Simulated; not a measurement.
# CH5AlBrFSi: what the fields show

Input file:

```
crystal:
  periodic: [false, false, false]
  atoms:
    - { symbol: F, position_ang: [-2.6714, 1.0397, 0.7156] }
    - { symbol: C, position_ang: [-1.3903, 0.8079, 0.9394] }
    - { symbol: Br, position_ang: [-0.4457, 2.47, 1.1299] }
    - { symbol: Al, position_ang: [-0.5623, -0.2011, -0.5974] }
    - { symbol: Si, position_ang: [1.6336, -0.8672, -0.5867] }
    - { symbol: H, position_ang: [-1.2907, 0.2246, 1.8657] }
    - { symbol: H, position_ang: [-1.5374, -0.5819, -1.8348] }
    - { symbol: H, position_ang: [1.91671, -1.76285, 0.52784] }
    - { symbol: H, position_ang: [2.51367, 0.35322, -0.56021] }
    - { symbol: H, position_ang: [1.90888, -1.56429, -1.86366] }
basis:
  gaussian: { orbitals: def2-SVP }
hamiltonian:
  xc: hf
relax:
  f_tol: 0.015
  max_steps: 40
output:
  orbitals: {}
```

Command:

```sh
dft run input.yaml --threads 2 --pin off --max-ram 3072MiB --backend cpu --events-out ev --progress --plain --runs-dir out
```

The fields are those of the relaxed geometry.

Theory: RHF/def2-SVP.

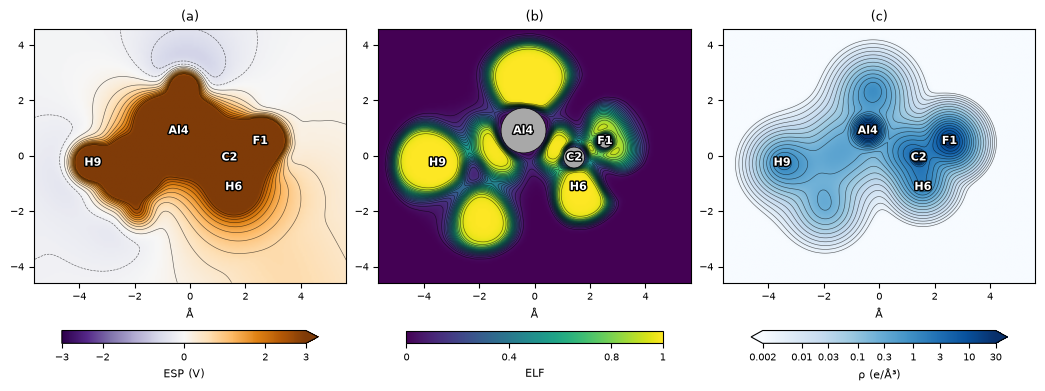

Figure 1. (a) electrostatic potential; (b) ELF; (c) total electron density on the plane of atoms F1, C2 and Al4. Grey discs cover the atomic cores in the ELF map.

What do the fields say about this system?

Answer.
- Atoms in the plane: F, C, Al and H.
- C–F (1.27 Å): ρ at the midpoint is about 2.8 e/Å³; the ELF peaks at about 0.90 between the atoms, as expected for a polar covalent bond.
- C–Al (2.07 Å): ρ at the midpoint is about 0.59 e/Å³; the ELF peaks at about 1 in the valence shell of C, 0.8 Å from its nucleus, and is about 0.90 at the midpoint.
- C–H (1.09 Å): the density is about 2.2 e/Å³ at the midpoint; the ELF climbs to about 1 towards the hydrogen, as it does in any bond to H: an ordinary covalent bond to hydrogen.
- The ELF also peaks beside F1, away from the bonds: lone-pair regions.
- In this plane, outside the dense part of the molecule, the potential is most negative (−0.7 V) near H7, which lies off the plane.

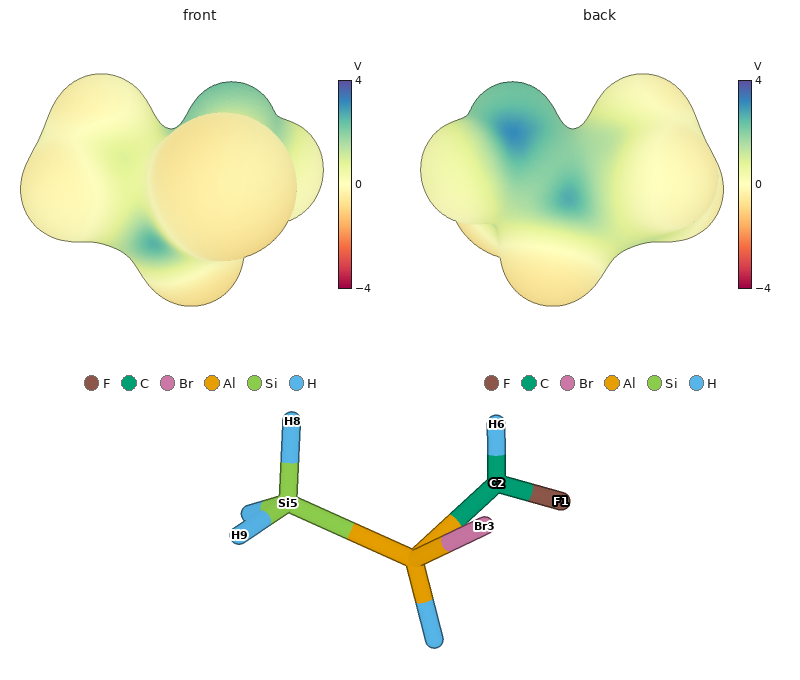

Figure 2. The electrostatic potential painted on the density surface at 0.002 e/bohr³, seen from the front and from behind; red is negative and blue positive. The bare structure is drawn below in the same view.

Describe the electrostatic potential map.

Answer. The most negative region (about −0.7 V) lies over Br3 and H7, the most positive (about +2.9 V) over the π face of C2.

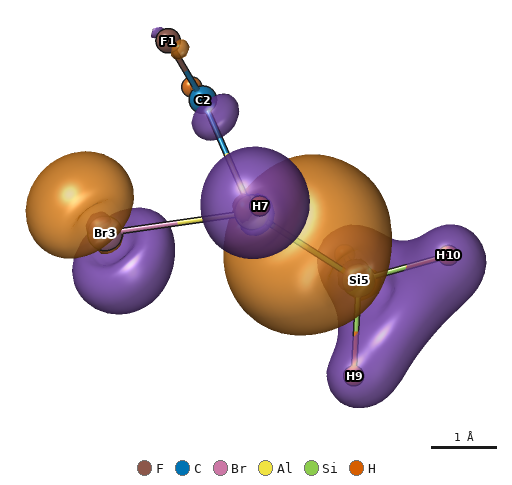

Figure 3. The HOMO at ±0.1 Å⁻³ᐟ² (orange and purple are the two phases), seen at an oblique angle.

Where does this orbital lie, and at what energy?

Answer. By Hirshfeld shares it lies mainly on Si5 (about 40 %), Al4 (about 25 %), Br3 (about 15 %) and H7 (about 10 %). Its energy is −9.94 eV.

Cost: the run behind this (10 atoms in its input) needed 3 min on 2 threads of Arm Neoverse N1, with a peak memory of 0.29 GiB. The host was shared, and the program was a development build.
